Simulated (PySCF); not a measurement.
Run report: C₂H₄N₂O₂Si, NMR shielding calculation

C₂H₄N₂O₂Si, SMILES O[SiH2]c1ncon1, computed with GIAO PBE/pcSseg-1 NMR shielding, non-relativistic, gas phase (PySCF 2.14.0).

The geometry comes from this level: PBE0-D3(BJ)/def2-SVP. Figures and captions count atoms from 1; the log counts them from 0 in places.

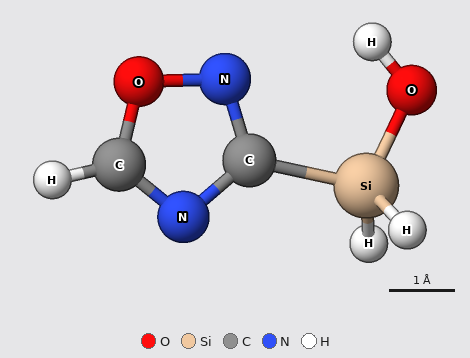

Figure 1. The structure as given in the input (ball-and-stick view, seen at a tilt).

Input file
```
{"job": {"kind": "nmr", "xc": "PBE", "basis": "pcSseg-1", "pop": false}, "charge": 0, "multiplicity": 1}
O     -1.893754    -0.718538     1.275679
Si    -1.281983     0.245776     0.073054
C      0.579482    -0.084674     0.074887
N      1.550871     0.456141    -0.737780
C      2.620257    -0.114916    -0.293033
O      2.402842    -0.953968     0.713081
N      1.054595    -0.931104     0.952077
H     -1.219188    -1.232143     1.737900
H     -1.515542     1.690407     0.344485
H     -1.839265    -0.112114    -1.259351
H      3.649917     0.002556    -0.630740
```

The first line tells a small driver script what to run in PySCF; the rest is the geometry in Å.

Launch command:
```bash
OMP_NUM_THREADS=1 python <driver script> task.json out
```

What the program printed
```
coarse grid: 10576 points
cycle   1  E = -627.2761026873  dE =  1.167e+00  |g| = 9.168e-01  |ddm| = 3.247e+00
cycle   2  E = -626.6152993848  dE =  6.608e-01  |g| = 2.013e+00  |ddm| = 2.913e+00
cycle   3  E = -627.4172695803  dE = -8.020e-01  |g| = 1.914e-01  |ddm| = 2.542e+00
cycle   4  E = -627.4208979013  dE = -3.628e-03  |g| = 1.545e-01  |ddm| = 3.035e-01
cycle   5  E = -627.4254592267  dE = -4.561e-03  |g| = 6.454e-02  |ddm| = 1.407e-01
cycle   6  E = -627.4261414011  dE = -6.822e-04  |g| = 3.271e-02  |ddm| = 5.462e-02
cycle   7  E = -627.4263508782  dE = -2.095e-04  |g| = 5.562e-03  |ddm| = 2.256e-02
cycle   8  E = -627.4263566317  dE = -5.753e-06  |g| = 2.520e-03  |ddm| = 5.146e-03
final grid: 100232 points
cycle   9  E = -627.5035688660  dE =  6.933e-06  |g| = 1.818e-02  |ddm| = 2.721e-02
cycle  10  E = -627.5032069161  dE =  3.619e-04  |g| = 4.675e-02  |ddm| = 4.219e-02
cycle  11  E = -627.5036189509  dE = -4.120e-04  |g| = 7.247e-03  |ddm| = 3.242e-02
cycle  12  E = -627.5036305120  dE = -1.156e-05  |g| = 1.350e-03  |ddm| = 5.579e-03
cycle  13  E = -627.5036308395  dE = -3.275e-07  |g| = 3.895e-04  |ddm| = 1.184e-03
cycle  14  E = -627.5036308642  dE = -2.464e-08  |g| = 2.246e-04  |ddm| = 4.105e-04
cycle  15  E = -627.5036308753  dE = -1.114e-08  |g| = 2.822e-05  |ddm| = 1.720e-04
cycle  16  E = -627.5036308754  dE = -1.287e-10  |g| = 1.279e-05  |ddm| = 2.912e-05
```

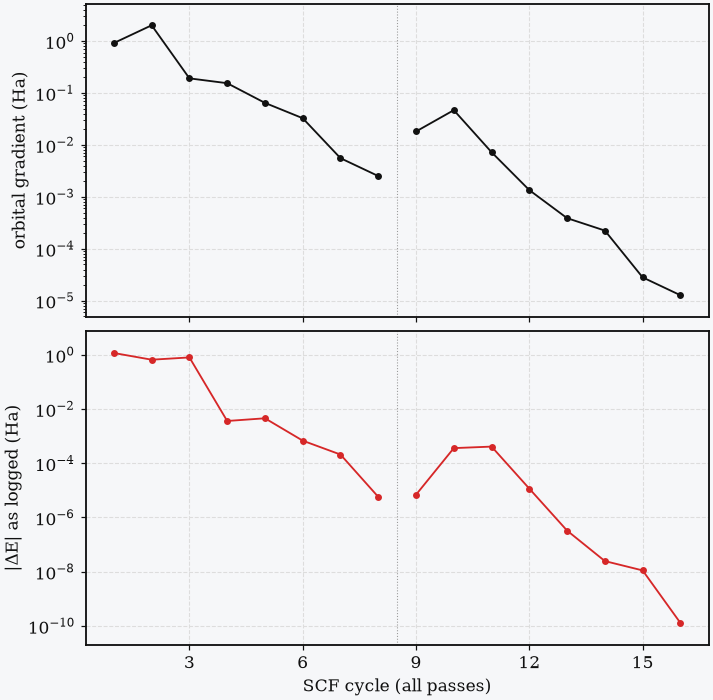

Figure 2. Convergence of the self-consistent field: orbital gradient and size of the energy change against the SCF cycle. The dotted line marks the change from a coarse to the final integration grid. The first 8 cycles use a coarse grid, the final grid takes over at cycle 9, and the field converges after 16 cycles in all.

```
converged SCF energy = -627.5036308754

GIAO shielding tensors (ppm)
atom      isotropic    diamagn.    paramagn.     s11        s22        s33       span
  0 O      326.331     387.778     -61.447    303.129    306.082    369.780     66.651
  1 Si     365.025     880.002    -514.977    298.822    355.064    441.188    142.366
  2 C       11.732     257.069    -245.338    -72.996      3.913    104.278    177.274
  3 N      -22.872     326.798    -349.670   -197.245    -79.576    208.206    405.450
  4 C       15.207     256.591    -241.384    -65.626     22.280     88.967    154.593
  5 O     -105.043     399.671    -504.714   -229.625   -187.474    101.970    331.595
  6 N     -137.320     327.580    -464.899   -341.607   -129.424     59.072    400.679
  7 H       29.205      31.925      -2.719     18.826     26.247     42.543     23.717
  8 H       25.534      28.300      -2.766     22.256     24.101     30.245      7.989
  9 H       25.539      28.393      -2.855     22.253     24.105     30.258      8.005
 10 H       22.711      28.017      -5.306     20.419     23.009     24.706      4.287
```

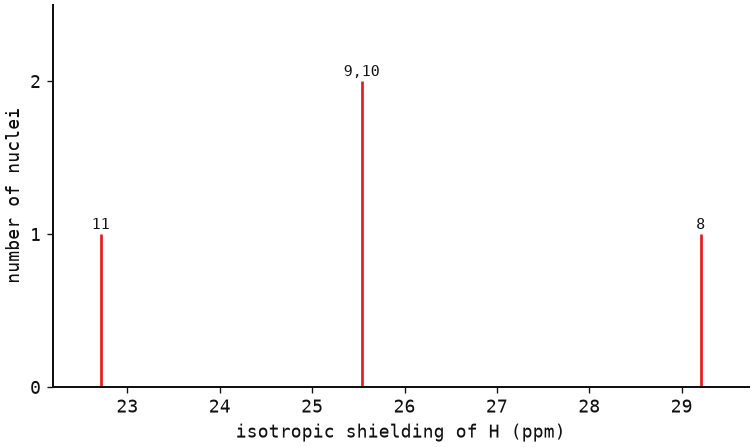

Figure 3. Isotropic shieldings of the hydrogen nuclei in this fixed geometry, labelled by atom number; shielding grows to the right, so chemical shift grows to the left. The least shielded is H11 (22.7 ppm), the most shielded H8 (29.2 ppm).

Key numbers

```tsv
quantity	value
outcome	converged
total energy	−627.503631 hartree
HOMO	−7.30 eV
LUMO	−2.22 eV
dipole moment	2.09 D
isotropic shielding, O	−105.0 to 326.3 ppm
isotropic shielding, Si	365.0 ppm
isotropic shielding, C	11.7 to 15.2 ppm
isotropic shielding, N	−137.3 to −22.9 ppm
isotropic shielding, H	22.7 to 29.2 ppm
hardware	1 CPU thread, shared host
wall time	35 s
peak memory	0.78 GiB
```

Hardware used: one thread of Intel Xeon Platinum 8175M. The machine was shared with other jobs.
